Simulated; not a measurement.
# How settings change the result for generalised stacking fault on (111) (glide set) of a Ge-Sn solid solution (48 atoms)

One fixed geometry of generalised stacking fault on (111) (glide set) of a Ge-Sn solid solution (48 atoms) is solved on a ladder of settings. A setting counts as converged where the r.m.s. difference of forces stays under 1 % of the r.m.s. force.

Main program and level: unnamed code; Kohn-Sham DFT, PBE, PAW (set soft_2), plane waves.

## 1. Set-up

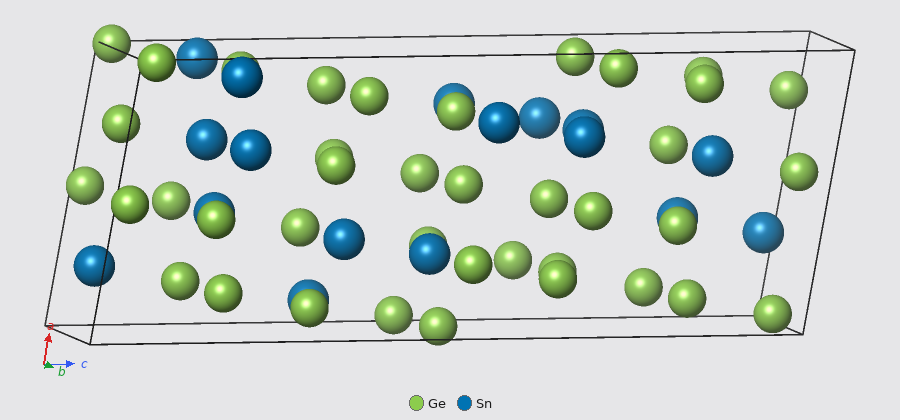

Start, viewed from the side, with the c axis across the page; germanium green, tin blue. Some periodic images of atoms are drawn too.

The cell holds 48 atoms: 34 Ge and 14 Sn. Its edges and angles: a = 8.334 Å, b = 7.218 Å, c = 20.867 Å, α = 90.0°, β = 79.5°, γ = 90.0°. It derives from Ge and Sn. Diamond-structure Ge lattice (a = 5.8932 Å, the value set for the mixture), cell with z along [111], 2 x 1 x 2 periods; the third cell vector is tilted by 0.917 of 1/2[1-10] and lengthened by 0.1 Å, so the cell holds one fault (glide set); displaced by a Gaussian of 0.01 Å; 14 of 48 Ge sites given to Sn at random (lattice constant by Vegard's rule between Ge and Sn).

What the set-up can't give: The host structure and its lattice constant were typed by rule, without a check against the phase diagram.

## 2. Plane-wave single point

The first run fixes the reference, at a cutoff of 420 eV.

Input file input.yaml:

```yaml
crystal:
  lattice:
    - [8.33424, 0.0, 0.0]
    - [0.0, 7.21767, 0.0]
    - [3.81983, 0.0, 20.51464]
  atoms:
    - { symbol: Ge, position: [0.74269, 0.50103, 0.02077] }
    - { symbol: Sn, position: [0.68231, 0.4986, 0.14553] }
    - { symbol: Sn, position: [0.6663, 0.83367, 0.1874] }
    - { symbol: Ge, position: [0.60777, 0.83482, 0.31122] }
    - { symbol: Sn, position: [0.24264, 0.50103, 0.01994] }
    - { symbol: Ge, position: [0.18487, 0.49779, 0.14474] }
    - { symbol: Ge, position: [0.16275, 0.83304, 0.18564] }
    - { symbol: Ge, position: [0.10664, 0.83305, 0.31065] }
    - { symbol: Ge, position: [0.49153, 0.99911, 0.02025] }
    - { symbol: Ge, position: [0.43406, 0.00075, 0.14518] }
    - { symbol: Sn, position: [0.41231, 0.33213, 0.1864] }
    - { symbol: Ge, position: [0.35657, 0.33385, 0.31087] }
    - { symbol: Sn, position: [0.33577, 0.6677, 0.35283] }
    - { symbol: Sn, position: [0.27975, 0.66689, 0.477] }
    - { symbol: Ge, position: [0.58812, 0.16778, 0.35196] }
    - { symbol: Ge, position: [0.53057, 0.16841, 0.47635] }
    - { symbol: Ge, position: [0.51164, 0.50112, 0.51825] }
    - { symbol: Ge, position: [0.45644, 0.49768, 0.6422] }
    - { symbol: Ge, position: [0.43443, 0.83282, 0.6847] }
    - { symbol: Ge, position: [0.37881, 0.83268, 0.80758] }
    - { symbol: Ge, position: [0.99054, 0.9994, 0.02117] }
    - { symbol: Sn, position: [0.93459, 0.998, 0.14516] }
    - { symbol: Ge, position: [0.91272, 0.33286, 0.18689] }
    - { symbol: Ge, position: [0.85708, 0.33302, 0.31095] }
    - { symbol: Ge, position: [0.83933, 0.66652, 0.35154] }
    - { symbol: Ge, position: [0.78114, 0.66918, 0.47727] }
    - { symbol: Sn, position: [0.08855, 0.16598, 0.35245] }
    - { symbol: Ge, position: [0.03149, 0.16681, 0.47619] }
    - { symbol: Ge, position: [0.01292, 0.50097, 0.51887] }
    - { symbol: Ge, position: [0.95609, 0.49984, 0.64216] }
    - { symbol: Ge, position: [0.93629, 0.83519, 0.68362] }
    - { symbol: Ge, position: [0.87744, 0.83298, 0.80869] }
    - { symbol: Ge, position: [0.26302, 0.00089, 0.51829] }
    - { symbol: Ge, position: [0.20771, 0.0002, 0.64123] }
    - { symbol: Ge, position: [0.18725, 0.33363, 0.6841] }
    - { symbol: Ge, position: [0.12895, 0.33514, 0.80907] }
    - { symbol: Ge, position: [0.10968, 0.6653, 0.85071] }
    - { symbol: Ge, position: [0.05129, 0.66656, 0.97492] }
    - { symbol: Sn, position: [0.35986, 0.16605, 0.8504] }
    - { symbol: Sn, position: [0.30396, 0.16723, 0.97492] }
    - { symbol: Sn, position: [0.76222, 0.99876, 0.51824] }
    - { symbol: Sn, position: [0.7074, 0.99976, 0.64201] }
    - { symbol: Sn, position: [0.68599, 0.3331, 0.68388] }
    - { symbol: Ge, position: [0.62921, 0.33313, 0.80772] }
    - { symbol: Sn, position: [0.61108, 0.66667, 0.84966] }
    - { symbol: Ge, position: [0.55068, 0.66691, 0.97539] }
    - { symbol: Ge, position: [0.85898, 0.16733, 0.85016] }
    - { symbol: Ge, position: [0.80524, 0.16854, 0.9739] }
kpoints:
  mp_grid: { grid: [2, 2, 1] }
hamiltonian:
  xc: pbe
scf:
  occupations: { method: gaussian, width: 0.05 }
output:
  forces: true
  stress: true
  populations: true
  dos:
    method: { smearing: { sigma: 0.1 } }
    de: 0.1
    projected: { site_lists: { Ge: [Ge], Sn: [Sn] } }
  eigenvalues: true
  write_density: true
  write_potential: true
  volumetric_format: npy
  elf: true
```

Run with:

```bash
dft run input.yaml --threads 4 --pin off --max-ram 8192MiB --backend cpu --events-out ev --progress --plain --runs-dir out
```

Numbers of over 12 decimals in the logs are rounded to 6 here.

Output:

```text
Engine: dft, aarch64-unknown-linux-gnu
Pseudopotentials: kind: paw
Pseudopotential: Ge, paw, valence charge 14, recommended cutoff 420 eV (normal), Ge.paw
Pseudopotential: Sn, paw, valence charge 14, recommended cutoff 420 eV (normal), Sn.paw
[... 5 lines on functional and potentials left out ...]
Crystal: 48 atoms, lattice volume = 1234.033 Å³
Basis set: ecut = 420 eV, 24073 PW (Γ), exchange–correlation on 120×100×288 points (8 copies of the dense FFT grid, shifted against one another)
Bands: 404, of which v1, the nominal top of the filled ones, is band 336 counted from 1 (335 counted from 0)
Symmetry: 1 space group operations
Space group: P1 (ITA 1), of the structure as read, at distance tolerance 1.1e-4 Å
k-points: 4
[... 5 lines on functional and potentials left out ...]
Initial density: superposition of atomic densities (neutral atoms: chi_scale 0, normalization atom), corrected by the library's trained network
Initial wavefunctions: pseudopotential atomic-orbital guess
Functional: x = pbe(κ = 0.804, μ = 0.219515), c = pbe(β = 0.066725)
SCF iter   1: F=—  HF=-230358.543387 eV  |F-HF|=—  |Δ(HF+E_count)|=         —  Δρ=1.74e-3  dr2=5.60e-2  ethr=1.77e-3  ⟨swp⟩=6.0  Hψ=6847  notcnv=0  defer=64
preconditioner: auto → LDOS  [insulator: Δε(μ)=0.058 eV  Ē_g=21.531 eV  σ=0.050 eV  W_gap=0.58  n_scr=310 (ndim 8)  ℏωp=27.4 eV  f_vac=0.076  D(μ)=10.22/eV (n_scr^D=36)  ε∞_Penn≈2.6  β→1.0]
SCF iter   2: F=—  HF=-230358.547887 eV  |F-HF|=—  |Δ(HF+E_count)|=   4.50e-3  Δρ=9.34e-4  dr2=3.64e-2  ethr=8.33e-6  ⟨swp⟩=2.0  Hψ=3237  notcnv=0  defer=239
SCF iter   3: F=—  HF=-230358.540053 eV  |F-HF|=—  |Δ(HF+E_count)|=   7.83e-3  Δρ=3.61e-4  dr2=6.59e-3  ethr=5.41e-6  ⟨swp⟩=2.0  Hψ=2044  notcnv=0  defer=239
SCF iter   4: F=—  HF=-230358.538744 eV  |F-HF|=—  |Δ(HF+E_count)|=   1.31e-3  Δρ=8.40e-5  dr2=1.96e-4  ethr=9.80e-7  ⟨swp⟩=2.0  Hψ=2042  notcnv=0  defer=239
SCF iter   5: F=—  HF=-230358.538712 eV  |F-HF|=—  |Δ(HF+E_count)|=   3.25e-5  Δρ=2.38e-5  dr2=1.61e-5  ethr=2.92e-8  ⟨swp⟩=2.0  Hψ=2043  notcnv=0  defer=239
SCF iter   6: F=—  HF=-230358.538293 eV  |F-HF|=—  |Δ(HF+E_count)|=   4.18e-4  Δρ=8.15e-6  dr2=1.65e-6  ethr=2.39e-9  ⟨swp⟩=2.0  Hψ=2721  notcnv=0  defer=239
SCF iter   7: F=—  HF=-230358.538294 eV  |F-HF|=—  |Δ(HF+E_count)|=   7.41e-7  Δρ=2.54e-6  dr2=1.46e-7  ethr=2.46e-10  ⟨swp⟩=2.0  Hψ=2043  notcnv=0  defer=239
SCF iter   8: F=-230358.538294 eV  HF=-230358.538294 eV  |F-HF|=9.23e-9  |Δ(HF+E_count)|=   1.46e-7  Δρ=8.11e-7  dr2=2.07e-8  ethr=1.49e-11  ⟨swp⟩=15.2  Hψ=12614  notcnv=0
SCF 1 converged in 8 iterations: F = -230358.538294 eV  dr2 = 2.07e-8
  greatest PAW one-centre occupation: 0.998 electrons in one spin orbital (limit 2), on the Ge atom at site 8 (counted from 0), in its partial waves of l = 2
SCF converged after 8 iterations
Free energy (F): -230358.538294 eV
Harris-Foulkes:  -230358.538294 eV  (|F-HF|=9.23e-9)
Internal energy: -230358.524688 eV  (E = F + TS)
E sigma→0 (E₀):  -230358.531491 eV
Entropy (-TS):   -0.013607 eV (-0.283 meV/atom)
Fermi energy:    8.440928 eV
--- Per-component energies (eV) ---
  E_band       = -6775.358873
  E_kinetic    = 6431.772968
  E_local      = -100816.587427  (includes V_loc(G=0)·N_el)
  E_nonlocal   = 13768.863333
  E_hartree    = 46508.290785
  E_xc         = -7923.090691
  E_vxc        = -3541.211630  (∫ρ·V_xc dr)
  E_paw        = -126599.384919  (= ΣΔE_a)
  E_vpaw       = -15634.789549  (= ΣTr[D̂ρ^β])
  E_aug_tail   = 0.010613  (compensation charges beyond the density's cutoff)
  E_ewald      = -61728.399349
  E_smearing   = -0.013607  (= −TS)
  E_closure    = -0.000000  (closes the sum)
  Σ components = -230358.538294   (vs F -230358.538294, Δ=0.00e0)
--- Forces (eV/Å), atoms counted from 1 ---
  atom   1  Ge     2.07411306    -0.67867255    -0.87819699
  atom   2  Sn     1.35837382    -0.65449773    -1.19376549
  atom   3  Sn    -1.66387469     0.67469441     1.00024205
  atom   4  Ge     0.80848501     0.46078175     0.90462763
  atom   5  Sn     3.05521042     0.14202030     1.30975690
  atom   6  Ge    -1.21975507     0.73878997     0.68881704
  atom   7  Ge     1.31277020    -0.73906145     0.53042208
  atom   8  Ge    -1.00212544    -0.53962263    -0.96967997
  atom   9  Ge     4.07617759    -2.08412339     1.55320459
  atom  10  Ge    -0.92089193    -0.83637435    -0.88481104
  atom  11  Sn    -1.27943810    -0.81342542     0.69344596
  atom  12  Ge     0.99280053    -0.56804798     0.33132639
  atom  13  Sn     0.26301573    -0.01240688    -1.79427784
  atom  14  Sn     0.11259928     0.04907246     1.71620966
[...]
atom  47  Ge     0.03318213     0.01771536    -0.05739948
  atom  48  Ge    -2.17511516     0.68950332    -0.29082095
  max |Σ_I F_I| component: 2.10e-5 eV/Å
--- Stress (GPa, compression-positive) ---
        6.824147      -1.172529       1.347744
       -1.172529       4.984890      -0.606526
        1.347744      -0.606526       5.699370
  P = ⅓ Tr σ = 5.8361 GPa (58.361 kbar)
--- Band table (eV) ---
  k-point 0: bands = ["-16.4838", "-16.4670", "-16.4326", "-16.4317", [... 388 levels ...], "12.6463", "12.8473", "12.9670", "13.0300", "13.0895", "13.0972", "13.1411", "13.1736", "13.2083", "13.2225", "13.2708", "13.3462"]
[...]
--- Löwdin populations: 48 sites ---
  site symbol       q [e]
     0     Ge     14.0467
     1     Sn     13.8316
     2     Sn     13.8195
[...]
47     Ge     13.9802
  spilling = 0.001647 (of n_electrons = 672.000000)
```

Run time: 2 min. Hardware: 4 threads of Arm Neoverse V1, shared host; peak memory 5.4 GiB.

The column dr2 measures how far the density is from self-consistency, as an energy; F and HF (Harris–Foulkes) agree once it is small.

The program notes that it cut back its work space to fit the memory limit.

The run gave:

| Quantity | Value |
| --- | --- |
| free energy | -230358.5383 eV |
| free energy per atom | -4799.1362 eV/atom |
| SCF cycles | 8 |
| pressure | 5.836 GPa |
| r.m.s. force component | 1.059 eV/Å |
| longest force | 4.834 eV/Å |
| Fermi energy | 8.441 eV |
| levels partly filled by over 2 per cent | 3 |
| spilling of the projection | 0.001647 |

The r.m.s. force component of 1.1 eV/Å and the pressure of 5.8 GPa set the scale for the differences below.

## 3. Cutoff 250 eV

The basis is cut, and this run measures the price in accuracy. It goes from 420 to 250 eV.

input.yaml, the sections that differ from step 2:

```yaml
output:
  forces: true
  stress: true
  populations: intrinsic
  dos:
    method: { smearing: { sigma: 0.08 } }
    de: 0.1
    projected: { site_lists: { Ge: [Ge], Sn: [Sn] } }
  eigenvalues: true
basis:
  ecutwfc: "250 eV"
# crystal, kpoints, hamiltonian, scf: as in step 2
```

Output:

```text
Warning: basis.ecutwfc = 250 eV is below the records' recommended 420 eV, and the density's cutoff is lower with it unless basis.ecutrho_ratio is high enough to keep the records' density cutoff: compare with a run at a higher cutoff
[...]
Crystal: 48 atoms, lattice volume = 1234.033 Å³
Basis set: ecut = 250 eV, 11101 PW (Γ), exchange–correlation on 90×80×216 points (8 copies of the dense FFT grid, shifted against one another)
Bands: 404, of which v1, the nominal top of the filled ones, is band 336 counted from 1 (335 counted from 0)
Symmetry: 1 space group operations
[...]
k-points: 4
[...]
SCF iter   1: F=—  HF=-230313.266042 eV  |F-HF|=—  |Δ(HF+E_count)|=         —  Δρ=8.73e-3  dr2=3.81e-1  ethr=1.77e-3  ⟨swp⟩=6.0  Hψ=5769  notcnv=0  defer=26
[...]
SCF iter   9: F=-230308.951753 eV  HF=-230308.951753 eV  |F-HF|=8.03e-9  |Δ(HF+E_count)|=   6.25e-8  Δρ=9.50e-7  dr2=1.39e-8  ethr=1.49e-11  ⟨swp⟩=11.2  Hψ=7385  notcnv=0
SCF 1 converged in 9 iterations: F = -230308.951753 eV  dr2 = 1.39e-8
[...]
SCF converged after 9 iterations
Free energy (F): -230308.951753 eV
[...]
Internal energy: -230308.938909 eV  (E = F + TS)
E sigma→0 (E₀):  -230308.945331 eV
Entropy (-TS):   -0.012845 eV (-0.268 meV/atom)
Fermi energy:    8.415399 eV
[...]
--- Forces (eV/Å), atoms counted from 1 ---
  atom   1  Ge     2.06587246    -0.75917972    -0.80424967
  atom   2  Sn     1.36883348    -0.66439671    -1.19979535
  atom   3  Sn    -1.69410576     0.68309747     1.00665982
  atom   4  Ge     0.80155960     0.45151787     0.91851900
  atom   5  Sn     3.07656131     0.05433893     1.40613740
  atom   6  Ge    -1.25278398     0.74045052     0.70665526
  atom   7  Ge     1.35249660    -0.74348489     0.55246756
  atom   8  Ge    -1.01981970    -0.54914578    -0.98094074
  atom   9  Ge     4.12148713    -2.18671442     1.65069616
  atom  10  Ge    -0.93595587    -0.86678365    -0.87829549
  atom  11  Sn    -1.27899696    -0.81558334     0.71483743
  atom  12  Ge     0.99013390    -0.57410890     0.33647622
  atom  13  Sn     0.28780889    -0.00823174    -1.82414443
  atom  14  Sn     0.11657567     0.04440212     1.74265137
[...]
atom  47  Ge     0.04835088     0.02550420    -0.08363128
  atom  48  Ge    -2.18374841     0.75836803    -0.35190349
  max |Σ_I F_I| component: 1.29e-5 eV/Å
--- Stress (GPa, compression-positive) ---
        6.050500      -1.174146       1.388149
       -1.174146       4.012136      -0.689317
        1.388149      -0.689317       4.841002
  P = ⅓ Tr σ = 4.9679 GPa (49.679 kbar)
--- Band table (eV) ---
[...]
--- intrinsic populations: 48 sites ---
  site symbol       q [e]
     0     Ge     14.0696
     1     Sn     13.8598
     2     Sn     13.8482
[...]
47     Ge     13.9993
  spilling = 0.000000 (of n_electrons = 672.000000)
```

The job ended after 61 s (4 threads; peak memory 4.1 GiB).

The program notes that the cutoff lies under the one recommended for these potentials.

Forces differ from the reference by 33 meV/Å r.m.s., 3.1 % of their size, over a tolerance of 1 %; the energy by +1033 meV/atom and the pressure by -0.87 GPa. The setting is coarser than the default on purpose.

## 4. Functional PBEsol

PBEsol restores the gradient expansion of exchange for slowly varying densities and usually gives shorter bonds in solids than PBE.

This step: Kohn-Sham DFT, PBEsol, PAW (set soft_2), plane waves.

Edit input.yaml of step 3 so:

```diff
@@ -10,3 +10,3 @@
 hamiltonian:
-  xc: pbe
+  xc: pbesol
 scf:
@@ -16,3 +16,3 @@
   stress: true
-  populations: intrinsic
+  populations: true
   dos:
@@ -22,3 +22 @@
   eigenvalues: true
-basis:
-  ecutwfc: "250 eV"
```

Output:

```text
[...]
Crystal: 48 atoms, lattice volume = 1234.033 Å³
Basis set: ecut = 420 eV, 24073 PW (Γ), exchange–correlation on 120×100×288 points (8 copies of the dense FFT grid, shifted against one another)
Bands: 404, of which v1, the nominal top of the filled ones, is band 336 counted from 1 (335 counted from 0)
Symmetry: 1 space group operations
[...]
k-points: 4
[...]
SCF iter   1: F=—  HF=-227906.622614 eV  |F-HF|=—  |Δ(HF+E_count)|=         —  Δρ=3.37e-3  dr2=1.42e-1  ethr=1.77e-3  ⟨swp⟩=6.0  Hψ=6848  notcnv=0  defer=62
[...]
SCF iter   7: F=—  HF=-227906.589110 eV  |F-HF|=—  |Δ(HF+E_count)|=   5.03e-7  Δρ=3.25e-6  dr2=1.91e-7  ethr=3.49e-10  ⟨swp⟩=2.0  Hψ=2044  notcnv=0  defer=238
SCF iter   8: F=-227906.589110 eV  HF=-227906.589110 eV  |F-HF|=2.42e-8  |Δ(HF+E_count)|=   1.38e-7  Δρ=1.14e-6  dr2=3.93e-8  ethr=1.49e-11  ⟨swp⟩=11.2  Hψ=8228  notcnv=0
SCF 1 converged in 8 iterations: F = -227906.589110 eV  dr2 = 3.93e-8
[...]
SCF converged after 8 iterations
Free energy (F): -227906.589110 eV
[...]
Internal energy: -227906.575624 eV  (E = F + TS)
E sigma→0 (E₀):  -227906.582367 eV
Entropy (-TS):   -0.013486 eV (-0.281 meV/atom)
Fermi energy:    8.277805 eV
[...]
Σ components = -227906.589110   (vs F -227906.589110, Δ=0.00e0)
--- Forces (eV/Å), atoms counted from 1 ---
  atom   1  Ge     1.99569422    -0.63833236    -0.85202286
  atom   2  Sn     1.30298239    -0.63700229    -1.14371326
  atom   3  Sn    -1.60041179     0.65463009     0.95820499
  atom   4  Ge     0.76544575     0.43076884     0.87286707
[...]
atom  48  Ge    -2.09301363     0.64617757    -0.26939957
  max |Σ_I F_I| component: 9.17e-6 eV/Å
--- Stress (GPa, compression-positive) ---
        4.171683      -1.075519       1.303321
       -1.075519       2.176515      -0.640793
        1.303321      -0.640793       2.888331
  P = ⅓ Tr σ = 3.0788 GPa (30.788 kbar)
--- Band table (eV) ---
[...]
--- Löwdin populations: 48 sites ---
  site symbol       q [e]
     0     Ge     14.0458
     1     Sn     13.8359
     2     Sn     13.8240
[...]
47     Ge     13.9818
  spilling = 0.001590 (of n_electrons = 672.000000)
```

Run time: 1.9 min. Hardware: 4 threads; peak memory 5.4 GiB.

Forces differ from the reference by 40 meV/Å r.m.s., 3.8 % of their size; the pressure by -2.8 GPa.

## 5. Support functions medium

The cell is solved in localised support functions. The level medium gives here a grid of 48×36×96 points and a radius of 4.41 Å.

This step: Kohn-Sham DFT, PBE, PAW (set soft_2), localised support functions (medium).

input.yaml, the sections that differ from step 4:

```yaml
hamiltonian:
  xc: pbe
scf:
  occupations: { method: gaussian, width: 0.05 }
  eigensolver: { kind: { support_functions: { accuracy: medium } } }
  mixing: { beta: 0.4 }
  max_iter: 150
output:
  forces: true
  stress: true
# crystal, kpoints: as in step 4
```

Output:

```text
Warning: scf.eigensolver.kind.support_functions: disabling space-group detection — the functions' gradient is summed over unrotated k-points, so no spatial operation reduces the k-mesh or symmetrises the density; time reversal is kept, so that k and −k are solved as one point where they differ and the mesh holds both, and exact exchange and, on two spinor components, a DFT+U term hold to it where the run has them: [...]
settings of this run that can trade accuracy for cost: scf.eigensolver.kind.support_functions [...]
[...]
Crystal: 48 atoms, lattice volume = 1234.033 Å³
Basis set: ecut = 420 eV, 24073 PW (Γ), exchange–correlation on 120×100×288 points (8 copies of the dense FFT grid, shifted against one another)
Bands: 404, of which v1, the nominal top of the filled ones, is band 336 counted from 1 (335 counted from 0)
Symmetry: 1 space group operations
k-points: 4
[...]
Eigensolver: Support functions (medium, 48×36×96 points, laid for a spacing of at most 0.228497 Å, radius 4.405853 Å, 2 species' potentials softened for the grid, 2 wholly corrected for its errors in the mean over positions, 2 with the egg-box correction, energy correction by stochastic trace)
[...]
SCF iter   1: F=—  HF=-230330.527262 eV  |F-HF|=—  |Δ(HF+E_count)|=         —  Δρ=2.87e-2  dr2=7.95e0  ethr=1.00e-1
[...]
SCF iter  11: F=—  HF=-230358.585638 eV  |F-HF|=—  |Δ(HF+E_count)|=   1.25e-3  Δρ=2.06e-5  dr2=3.96e-6  ethr=2.16e-9  κ⁻¹=2.0e-6(r=7)
SCF iter  12: F=-230358.586635 eV  HF=-230358.586636 eV  |F-HF|=3.36e-7  |Δ(HF+E_count)|=   9.98e-4  Δρ=1.03e-5  dr2=8.01e-7  ethr=5.89e-10
SCF 1 converged in 12 iterations: F = -230358.603553 eV  dr2 = 8.01e-7
[...]
SCF converged after 12 iterations
Stability not checked: this state was not tested for a lower state beside it, because the mixer in use, unlike msr1, does not test its closes by its own steps (another_mixer; see scf.mixing.algorithm and scf.lower_state_search)
Free energy (F): -230358.603553 eV
[...]
Internal energy: -230358.589996 eV  (E = F + TS)
E sigma→0 (E₀):  -230358.596774 eV
Entropy (-TS):   -0.013557 eV (-0.282 meV/atom)
Fermi energy:    8.440940 eV
[...]
Σ components = -230358.603553   (vs F -230358.603553, Δ=0.00e0)
--- Forces (eV/Å), atoms counted from 1 ---
  atom   1  Ge     2.07422115    -0.67868735    -0.87777124
  atom   2  Sn     1.35883279    -0.65448153    -1.19433164
  atom   3  Sn    -1.66447726     0.67457412     1.00101452
  atom   4  Ge     0.80833871     0.46037291     0.90392343
[...]
atom  48  Ge    -2.17522359     0.68942675    -0.29099744
  max |Σ_I F_I| component: 3.53e-3 eV/Å
--- Stress (GPa, compression-positive) ---
        6.823824      -1.172176       1.347363
       -1.172176       4.985185      -0.607368
        1.347363      -0.607369       5.701019
  P = ⅓ Tr σ = 5.8367 GPa (58.367 kbar)
--- Band table (eV) ---
[...]
guard bands above this table: 59 of the run's 404 bands (output.publish_guard_bands: true publishes all)
[...]
```

The job ended after 2.8 min (4 threads; peak memory 2.6 GiB; 10 min of CPU time).

The program notes that the band table was not solved further than the SCF left it and it switched symmetry off.

Keys that differ from the reference: support_functions.accuracy = "medium", scf.max_iter = 150 and scf.mixing.beta = 0.4.

Forces differ from the reference by 0.42 meV/Å r.m.s., 0.039 % of their size, well within a tolerance of 1 %; the energy by -1.4 meV/atom.

(Part 1 of 3 ends here.)

[Logs are printed without paths, hosts, clocks, repeated set-up lines and the standing remarks that a program may print on its own settings, such as how far it seeks lower states.]

[Hosts, paths, dates, database ids (printed as entryN), source tags and the programs' standing remarks are cut or masked in the printed files.]
